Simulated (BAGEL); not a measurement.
# CH4AlFO (SMILES C[O][AlH][F]) at B3LYP/6-31G(d) (density fitting with qzvpp-jkfit, spherical functions)

Aim: the energy change on altering one bond length of CH4AlFO at B3LYP/6-31G* (density fitting with qzvpp-jkfit, spherical functions), from 2 runs. 

Program for the calculation: BAGEL 1.2.2.

1 further run of the same task is left out (set aside as unsound or not needed).

**1. The system as given**

The species is CH4AlFO (8 atoms), meant as a singlet with charge 0. As SMILES, `C[O][AlH][F]`. The coordinates come from a PBE0-D4/def2-TZVP relaxation. This is one conformer, not always the lowest.

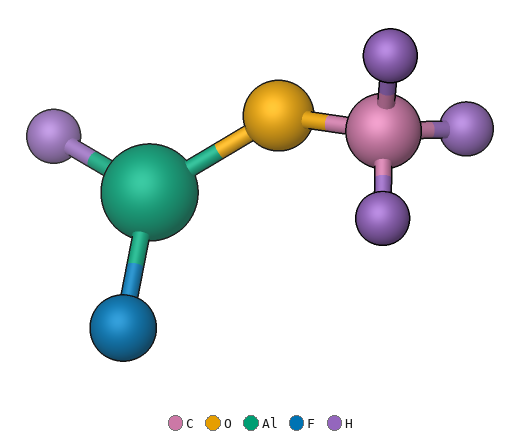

The structure, seen from a chosen angle (carbon pink, oxygen amber, aluminium teal, fluorine blue, hydrogen purple).

**2. The energy at B3LYP/6-31G(d) (density fitting with qzvpp-jkfit, spherical functions)**

Input file job.json:

```json
{ "bagel": [

{
  "title": "molecule",
  "basis": "6-31gs.json",
  "df_basis": "qzvpp-jkfit",
  "angstrom": "true",
  "geometry": [
    { "atom": "C", "xyz": [       0.299200,       1.250100,      -0.037400 ] },
    { "atom": "O", "xyz": [       0.135200,       0.005600,       0.579400 ] },
    { "atom": "Al", "xyz": [      -0.314700,      -1.547000,       0.158600 ] },
    { "atom": "F", "xyz": [      -0.714900,      -1.892400,      -1.403300 ] },
    { "atom": "H", "xyz": [       1.331100,       1.593600,       0.084600 ] },
    { "atom": "H", "xyz": [       0.072400,       1.218300,      -1.108800 ] },
    { "atom": "H", "xyz": [      -0.359600,       1.988000,       0.430700 ] },
    { "atom": "H", "xyz": [      -0.356500,      -2.673300,       1.240500 ] }
  ]
},

{
  "title": "ks",
  "xc_func": "b3lyp"
},

{
  "title": "print",
  "file": "orbitals.molden",
  "orbitals": "true"
}

]}
```

The basis set 6-31G* is read from a file made from the Basis Set Exchange's data (not shown).

On the command line:

```
$ BAGEL_NUM_THREADS=1 BAGEL job.json > job.out
```

The log of the run:

```text
* using 1 threads per process

  ===============================================================
  ===============================================================

  *** Geometry ***

  { "atom" : "C", "xyz" : [      0.565406,      2.362347,     -0.070676 ] },
  { "atom" : "O", "xyz" : [      0.255491,      0.010582,      1.094907 ] },
  { "atom" : "Al", "xyz" : [     -0.594697,     -2.923406,      0.299711 ] },
  { "atom" : "F", "xyz" : [     -1.350965,     -3.576118,     -2.651853 ] },
  { "atom" : "H", "xyz" : [      2.515414,      3.011468,      0.159871 ] },
  { "atom" : "H", "xyz" : [      0.136816,      2.302253,     -2.095328 ] },
  { "atom" : "H", "xyz" : [     -0.679546,      3.756776,      0.813905 ] },
  { "atom" : "H", "xyz" : [     -0.673687,     -5.051805,      2.344205 ] },

  Number of auxiliary basis functions:      429

  Since a DF basis is specified, we compute 2- and 3-index integrals:
    o Being stored without compression. Storage requirement is 0.016 GB

  Number of basis functions:       68
  Number of electrons      :       40

    * METHOD: MOLECULE                             0.12

  *** Kohn-Sham DFT ***

    * Removing 13660 points whose weight is below 1.00e-10
    * Grid points: 105588

  === Nuclear Repulsion ===
   158.5974240965

       - DIIS with orbital gradients will be used.

  === KS iteration (b3lyp / 6-31gs.json) ===
      0       -428.61592957          0.14371835           0.25
      1       -388.92728788          0.17693724           0.23
      2       -416.53232910          0.17380811           0.23
      3       -444.33412368          0.11079520           0.23
      4       -455.00393902          0.07584275           0.24
      5       -457.85355353          0.02490488           0.23
      6       -458.01436836          0.01775589           0.23
      7       -458.07391706          0.01099442           0.23
      8       -458.11161992          0.00205792           0.23
      9       -458.11303464          0.00059763           0.23
     10       -458.11305672          0.00054408           0.24
     11       -458.11314789          0.00007736           0.23
     12       -458.11314986          0.00000385           0.23
     13       -458.11314986          0.00000210           0.23
     14       -458.11314986          0.00000107           0.23
     15       -458.11314986          0.00000019           0.23
     16       -458.11314986          0.00000007           0.23
     17       -458.11314986          0.00000002           0.23
     18       -458.11314986          0.00000001           0.23
     19       -458.11314986          0.00000000           0.23
    * SCF iteration converged.

    * Permanent dipole moment:
           (   -0.119613,    -0.429409,    -0.099214) a.u.

    * METHOD: KS                                   5.07

    * METHOD: PRINT                                0.01

  ===============================================================
```

It took 5.4 s on 1 thread of Intel Xeon 6975P-C (Granite Rapids), shared host; peak memory 0.36 GiB.

**3. The distorted shape**

Input file calc.json:

```json
{ "bagel": [

{
  "title": "molecule",
  "basis": "6-31gs.json",
  "df_basis": "qzvpp-jkfit",
  "angstrom": true,
  "geometry": [
    { "atom": "C", "xyz": [      -0.526315,       0.975302,      -0.134999 ] },
    { "atom": "O", "xyz": [      -0.690315,      -0.269198,       0.481801 ] },
    { "atom": "Al", "xyz": [      -1.140215,      -1.821798,       0.061001 ] },
    { "atom": "F", "xyz": [      -1.540415,      -2.167198,      -1.500899 ] },
    { "atom": "H", "xyz": [       1.331100,       1.593600,       0.084600 ] },
    { "atom": "H", "xyz": [      -0.753115,       0.943502,      -1.206399 ] },
    { "atom": "H", "xyz": [      -1.185115,       1.713202,       0.333101 ] },
    { "atom": "H", "xyz": [      -1.182015,      -2.948098,       1.142901 ] }
  ]
},

{
  "title": "ks",
  "xc_func": "b3lyp"
},

{
  "title": "print",
  "file": "orbitals.molden",
  "orbitals": true
}

]}
```

The basis set 6-31G* is read from a file made from the Basis Set Exchange's data (not shown).

On the command line:

```
$ BAGEL_NUM_THREADS=1 BAGEL calc.json > calc.out
```

The log of the run:

```text
* using 1 threads per process

  ===============================================================
  ===============================================================

  *** Geometry ***

  { "atom" : "C", "xyz" : [     -0.994591,      1.843054,     -0.255111 ] },
  { "atom" : "O", "xyz" : [     -1.304506,     -0.508710,      0.910472 ] },
  { "atom" : "Al", "xyz" : [     -2.154694,     -3.442699,      0.115275 ] },
  { "atom" : "F", "xyz" : [     -2.910962,     -4.095411,     -2.836288 ] },
  { "atom" : "H", "xyz" : [      2.515414,      3.011468,      0.159871 ] },
  { "atom" : "H", "xyz" : [     -1.423181,      1.782960,     -2.279764 ] },
  { "atom" : "H", "xyz" : [     -2.239543,      3.237483,      0.629470 ] },
  { "atom" : "H", "xyz" : [     -2.233685,     -5.571098,      2.159770 ] },

  Number of auxiliary basis functions:      429

  Since a DF basis is specified, we compute 2- and 3-index integrals:
    o Being stored without compression. Storage requirement is 0.016 GB

  Number of basis functions:       68
  Number of electrons      :       40

    * METHOD: MOLECULE                             0.12

  *** Kohn-Sham DFT ***

    * Removing 12797 points whose weight is below 1.00e-10
    * Grid points: 106451

  === Nuclear Repulsion ===
   156.1150685664

       - DIIS with orbital gradients will be used.

  === KS iteration (b3lyp / 6-31gs.json) ===
      0       -429.11583340          0.14258600           0.25
      1       -391.06875251          0.17327854           0.24
      2       -417.40383133          0.17315750           0.24
      3       -444.86115731          0.10793002           0.24
      4       -454.90283885          0.07464221           0.24
      5       -456.67265707          0.05275099           0.24
      6       -457.82294206          0.02150041           0.23
      7       -457.81383501          0.02380117           0.24
      8       -457.98576624          0.00464628           0.23
      9       -457.99373738          0.00211494           0.24
     10       -457.99451505          0.00159396           0.23
     11       -457.99533275          0.00017126           0.23
     12       -457.99534261          0.00002216           0.24
     13       -457.99534276          0.00000633           0.23
     14       -457.99534279          0.00000177           0.23
     15       -457.99534279          0.00000161           0.24
     16       -457.99534279          0.00000029           0.23
     17       -457.99534279          0.00000009           0.23
     18       -457.99534279          0.00000003           0.24
     19       -457.99534279          0.00000001           0.23
     20       -457.99534279          0.00000000           0.23
    * SCF iteration converged.

    * Permanent dipole moment:
           (    0.446109,    -0.016099,    -0.084240) a.u.

    * METHOD: KS                                   5.36

    * METHOD: PRINT                                0.01

  ===============================================================
```

Run time: 5.7 s. Hardware: 1 thread of Intel Xeon 6975P-C (Granite Rapids), shared host; peak memory 0.36 GiB.

**4. Summary of results**

At B3LYP/6-31G* (density fitting with qzvpp-jkfit, spherical functions):

| quantity | value |
| --- | --- |
| first shape: total energy | -458.11315 Eh |
| first shape: dipole moment | 1.16 D |
| first shape: HOMO energy | -7.96 eV |
| first shape: LUMO energy | -0.42 eV |
| first shape: HOMO–LUMO gap | 7.54 eV |
| distorted shape: total energy | -457.99534 Eh |
| distorted shape: dipole moment | 1.15 D |
| distorted shape: HOMO energy | -6.96 eV |
| distorted shape: LUMO energy | -1.57 eV |
| distorted shape: HOMO–LUMO gap | 5.40 eV |
| energy change with the C1–H5 bond stretched from 1.094 to 1.970 Å | 3.206 eV |

What this shows: With the C1–H5 bond stretched from 1.094 to 1.970 Å the energy rises by 3.21 eV (74 kcal/mol). The first shape isn't relaxed at this level, so the change isn't measured from a minimum.
